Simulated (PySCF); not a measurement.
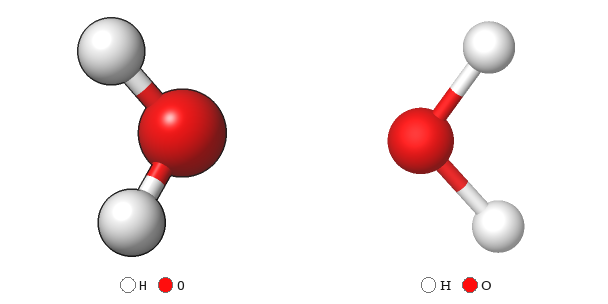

Two views of one molecule.

The computed structure is the end point of a PBE0-D4/def2-TZVP optimisation. No frequency run is at hand to confirm it as a minimum.

Q: Which formula does it have?

A: H2O, 3 atoms: 2 hydrogen and 1 oxygen.

Q: Which point group does it belong to?

A: C2v.

Q: Count the bonded pairs by element.

A: 2 O–H. Sticks follow a distance rule.

A run of the PBE0-D4/def2-TZVP relaxation behind this (3 atoms in its input) took 2.1 s of wall time on 4 threads of Arm Neoverse V2. The host was shared with other jobs.
